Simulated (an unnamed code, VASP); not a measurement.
**Nb2SbN: VASP beside the unnamed code**

One calculation is typed for both programs; each brings its own data sets and cutoff. How far apart do they land? The cell is invented: As first built, before any earlier steps moved the atoms: it takes the HfN structure with some of its atoms replaced by other elements, volume scaled by an estimate. It may not be a known or stable phase. The cell comes out of the VASP series on this material, whose earlier steps may have relaxed, scaled or displaced it; both programs get it as it stands.

Method: plane waves, with VASP 6.6.1 beside it; relaxation of cell and atoms at PBEsol, in the unnamed code.

## Step 1: Starting point

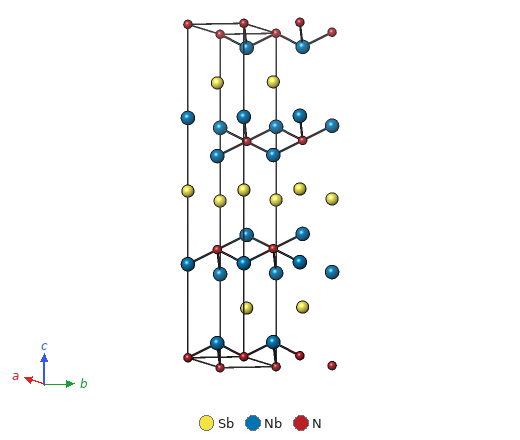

The starting structure, seen from a free direction (antimony yellow, niobium blue, nitrogen red). 1×2×1 cells are drawn. This picture shows the conventional cell, with its axes. Bonds to atoms that aren't drawn are left out. Some periodic images of atoms are drawn too.

Coordinates:

```xyz
4
Lattice="1.6375 0.9454 6.6339 -1.6375 0.9454 6.6339 0.0000 -1.8908 6.6339" Properties=species:S:1:pos:R:3 pbc="T T T"
Sb    0.0000    0.0000    9.9508
Nb    0.0000    0.0000   14.3179
Nb    0.0000    0.0000    5.5837
N     0.0000    0.0000    0.0000
```

## Step 2: VASP: relaxation of cell and atoms, PBEsol

The relaxed volume is the usual yardstick between codes: its relative difference is about their pressure difference at one cell divided by the bulk modulus.

Lines of VASP's logs that name or quote its potential files are left out.

Contents of INCAR:

```
SYSTEM = Nb2SbN
PREC = Accurate
ENCUT = 520
EDIFF = 1E-06
NELM = 100
ISMEAR = 0
SIGMA = 0.05
LREAL = .FALSE.
ALGO = Normal
GGA = PS
NBANDS = 24
LORBIT = 11
LWAVE = .FALSE.
LCHARG = .FALSE.
KPAR = 2
IBRION = 2
NSW = 60
ISIF = 3
EDIFFG = -0.01
```

Contents of POSCAR:

```
Nb2SbN
1.0
    1.6374627700      0.9453895700      6.6338621700
   -1.6374627700      0.9453895700      6.6338621700
    0.0000000000     -1.8907791500      6.6338621700
Sb Nb N
1 2 1
Direct
    0.5000000000      0.5000000000      0.5000000000
    0.7194340750      0.7194340750      0.7194340750
    0.2805659250      0.2805659250      0.2805659250
    0.0000000000      0.0000000000      0.0000000000
```

Contents of KPOINTS:

```
Automatic mesh
0
Gamma
7 7 7
0 0 0
```

The projector-augmented-wave data sets are Sb, Nb_sv and N (PBE family, release 64).

Launch:

```sh
$ mpirun -np 2 vasp_std
```

Numbers of over 12 decimals in the logs are rounded to 6 here.

Log:

```text
[banner, memory and clock lines left out]
running    2 mpi-ranks, on    1 nodes
 distrk:  each k-point on    1 cores,    2 groups
 distr:  one band on    1 cores,    1 groups

 POSCAR found type information on POSCAR SbNbN
 POSCAR found :  3 types and       4 ions
|                                                                             |
|               ----> ADVICE to this user running VASP <----                  |
|                                                                             |
|     You enforced a specific xc type in the INCAR file but a different       |
|     [... a line on the potential file left out ...]
|     I HOPE YOU KNOW WHAT YOU ARE DOING!                                     |
|                                                                             |

 LDA part: xc-table for (Slater+PW92), standard interpolation
 POSCAR, INCAR and KPOINTS ok, starting setup
 FFT: planning ... GRIDC
 FFT: planning ... GRID_SOFT
 FFT: planning ... GRID
 WAVECAR not read
 entering main loop
       N       E                     dE             d eps       ncg     rms          rms(c)
DAV:   1     0.384922664134E+03    0.38492E+03   -0.18837E+04  2120   0.149E+03
DAV:   2    -0.904657557672E+01   -0.39397E+03   -0.38296E+03  2720   0.550E+02
DAV:   3    -0.390820013761E+02   -0.30035E+02   -0.29609E+02  3608   0.121E+02
DAV:   4    -0.413736041863E+02   -0.22916E+01   -0.22808E+01  3344   0.295E+01
DAV:   5    -0.414472378978E+02   -0.73634E-01   -0.73597E-01  3456   0.507E+00    0.148E+01
DAV:   6    -0.380430728244E+02    0.34042E+01   -0.21464E+01  3168   0.303E+01    0.583E+00
DAV:   7    -0.378295132618E+02    0.21356E+00   -0.17073E+00  3240   0.935E+00    0.316E+00
DAV:   8    -0.378078672994E+02    0.21646E-01   -0.41066E-01  3096   0.353E+00    0.106E+00
DAV:   9    -0.377998169228E+02    0.80504E-02   -0.59466E-02  3968   0.167E+00    0.415E-01
DAV:  10    -0.378002862434E+02   -0.46932E-03   -0.68296E-03  2928   0.647E-01    0.163E-01
DAV:  11    -0.378000935868E+02    0.19266E-03   -0.20827E-03  3328   0.339E-01    0.353E-02
DAV:  12    -0.378000780429E+02    0.15544E-04   -0.16930E-04  3032   0.129E-01    0.146E-02
DAV:  13    -0.378000811066E+02   -0.30638E-05   -0.12876E-05  3040   0.280E-02    0.386E-03
DAV:  14    -0.378000807746E+02    0.33203E-06   -0.62374E-07  1920   0.871E-03
   1 F= -.37800081E+02 E0= -.37798705E+02  d E =-.378001E+02
[...]
2 F= -.37800934E+02 E0= -.37799395E+02  d E =-.853714E-03
[...]
3 F= -.37801452E+02 E0= -.37799958E+02  d E =-.137163E-02
[...]
4 F= -.37801887E+02 E0= -.37800349E+02  d E =-.434339E-03
 trial-energy change:   -0.000434  1 .order   -0.000447   -0.001800    0.000906
 step:   0.6085(harm=  0.6143)  dis= 0.00364  next Energy=   -37.802042 (dE=-0.589E-03)
 bond charge predicted
       N       E                     dE             d eps       ncg     rms          rms(c)
DAV:   1    -0.378029434792E+02   -0.10569E-02   -0.64346E-02  2784   0.274E+00    0.260E-01
DAV:   2    -0.378022196061E+02    0.72387E-03   -0.77252E-03  3040   0.826E-01    0.877E-02
DAV:   3    -0.378020477949E+02    0.17181E-03   -0.46996E-04  3288   0.169E-01    0.386E-02
DAV:   4    -0.378020388496E+02    0.89453E-05   -0.25126E-04  4016   0.969E-02    0.308E-02
DAV:   5    -0.378020442996E+02   -0.54501E-05   -0.83298E-06  2816   0.232E-02    0.183E-02
DAV:   6    -0.378020479586E+02   -0.36590E-05   -0.24498E-05  3856   0.294E-02    0.255E-03
DAV:   7    -0.378020480215E+02   -0.62950E-07   -0.78480E-07  1736   0.814E-03
   5 F= -.37802048E+02 E0= -.37800509E+02  d E =-.595620E-03
 curvature:  -0.44 expect dE=-0.121E-05 dE for cont linesearch -0.461E-07
 trial: gam= 0.02119 g(F)=  0.682E-06 g(S)=  0.205E-05 ort =-0.171E-04 (trialstep = 0.861E+00)
 search vector abs. value=  0.326E-05
 reached required accuracy - stopping structural energy minimisation
```

Parts of OUTCAR (step 2):

```text
ion  position               nearest neighbor table
   1  0.500  0.500  0.500-   3 2.95   3 2.95   2 2.95   2 2.95   3 2.95   2 2.95
   2  0.719  0.719  0.719-   4 2.16   4 2.16   4 2.16   3 2.83   3 2.83   3 2.83   1 2.95   1 2.95
                             1 2.95
   3  0.281  0.281  0.281-   4 2.16   4 2.16   4 2.16   2 2.83   2 2.83   2 2.83   1 2.95   1 2.95
                             1 2.95
   4  0.000  0.000  0.000-   2 2.16   2 2.16   3 2.16   3 2.16   2 2.16   3 2.16

  LATTYP: Found a trigonal (rhomboedric) cell.
 ALAT       =     6.8980557444
 COS(alpha) =     0.8873011546

 Subroutine GETGRP returns: Found 12 space group operations
 (whereof 12 operations were pure point group operations)

The static configuration has the point symmetry D_3d.

 Found     44 irreducible k-points:

   k-points           NKPTS =     44   k-points in BZ     NKDIM =     44   number of bands    NBANDS=     24

   dimension x,y,z NGX =    54 NGY =   54 NGZ =   54
   dimension x,y,z NGXF=   108 NGYF=  108 NGZF=  108

   ENCUT  =  520.0 eV  38.22 Ry    6.18 a.u.  12.83 12.83 12.83*2*pi/ulx,y,z

   NELECT =      36.0000    total number of electrons

 k-points in reciprocal lattice and weights: Automatic mesh
   0.00000000  0.00000000  0.00000000       0.003
   0.14285714  0.00000000  0.00000000       0.017
   0.28571429  0.00000000  0.00000000       0.017
   0.42857143 -0.00000000  0.00000000       0.017
   0.14285714  0.14285714  0.00000000       0.017
   0.28571429  0.14285714  0.00000000       0.035
   0.42857143  0.14285714 -0.00000000       0.035
  -0.42857143  0.14285714  0.00000000       0.035
  -0.28571429  0.14285714  0.00000000       0.035
[...]
0.42857143  0.42857143  0.42857143       0.006
  -0.42857143  0.42857143  0.42857143       0.017

 average (electrostatic) potential at core
       1 -80.3739       2 -76.7709       3 -76.7709       4 -58.4182

 E-fermi :  12.2022

 k-point     1 :       0.0000    0.0000    0.0000
  band No.  band energies     occupation
    ...
     13       5.4857      2.00000
     14       8.1211      2.00000
     15      10.6157      2.00000
     16      10.6157      2.00000
     17      11.5402      2.00000
     18      12.6995      0.00000
     19      12.6995      0.00000
     20      13.1394      0.00000
     21      13.6637      0.00000
     22      14.0935      0.00000
    ...

 k-point     2 :       0.1429    0.0000    0.0000
  band No.  band energies     occupation
    ...
     14       8.1136      2.00000
     15       9.9494      2.00000
     16      10.7910      2.00000
     17      11.3568      2.00000
     18      11.7263      2.00000
     19      12.6497      0.00000
     20      13.4295      0.00000
     21      14.1270      0.00000
     22      14.2015      0.00000
     23      15.0309      0.00000
    ...

 k-point     3 :       0.2857    0.0000    0.0000
  band No.  band energies     occupation
    ...
     14       8.2063      2.00000
     15       8.9800      2.00000
     16       9.4276      2.00000
     17      11.2157      2.00000
     18      11.4145      2.00000
     19      13.3006      0.00000
     20      13.4085      0.00000
     21      13.5076      0.00000
     22      14.1356      0.00000
     23      15.5315      0.00000
    ...

  Total        0.0090434      0.0090434     -0.0024696      0.0000000      0.0000000     -0.0000000
  in kB        0.2354555      0.2354555     -0.0642980      0.0000000      0.0000000     -0.0000000
  external PRESSURE =       0.1355377 kB  Pullay stress =       0.0000000 kB

  energy-cutoff  :      520.00
  volume of cell :       61.54
      direct lattice vectors                 reciprocal lattice vectors
     1.635098916  0.944024798  6.644377527     0.305791897  0.176549034  0.050167729
    -1.635098916  0.944024798  6.644377527    -0.305791897  0.176549034  0.050167729
    -0.000000000 -1.888049607  6.644377527     0.000000000 -0.353098068  0.050167729

 POSITION                                       TOTAL-FORCE (eV/Angst)
 -----------------------------------------------------------------------------------
     -0.00000     -0.00000      9.96657         0.000000      0.000000      0.000000
     -0.00000     -0.00000     14.34998        -0.000000     -0.000000      0.002658
     -0.00000     -0.00000      5.58316         0.000000      0.000000     -0.002658
     -0.00000      0.00000      0.00000        -0.000000      0.000000      0.000000
 -----------------------------------------------------------------------------------
    total drift:                               -0.000000     -0.000000     -0.000000

  FREE ENERGIE OF THE ION-ELECTRON SYSTEM (eV)
  ---------------------------------------------------
  free  energy   TOTEN  =       -37.8020480215 eV

  energy  without entropy=      -37.7989690009  energy(sigma->0) =      -37.80050851

 reached required accuracy - stopping structural energy minimisation

 total charge
# of ion       s       p       d       tot
------------------------------------------
    1        1.125   1.299   0.074   2.498
    2        2.145   6.026   2.572  10.742
    3        2.145   6.026   2.572  10.742
    4        1.241   2.464   0.000   3.705
--------------------------------------------------
tot          6.656  15.814   5.217  27.687

[... 3 further parts left out ...]
```

CONTCAR:

```
Nb2SbN
   1.00000000000000
     1.6350989160480454    0.9440247982741606    6.6443775272999650
    -1.6350989160480454    0.9440247982741606    6.6443775272999650
    -0.0000000000000000   -1.8880496065496641    6.6443775273022183
  Sb              Nb              N
     1     2     1
Direct
     0.5000000000000000    0.5000000000000000    0.5000000000000000
     0.7199057597415052    0.7199057597415052    0.7199057597415039
     0.2800942402584950    0.2800942402584950    0.2800942402584960
     0.0000000000000000    0.0000000000000000    0.0000000000000000
```

(Part 1 of 2 ends here.)

[Lines on the potential files, build, host, timing and source positions are cut from VASP's logs without a mark.]

[Logs are printed without paths, hosts, clocks, repeated set-up lines and the standing remarks that a program may print on its own settings, such as how far it seeks lower states.]

[Hosts, paths, dates, database ids (printed as entryN), source tags and the programs' standing remarks are cut or masked in the printed files.]
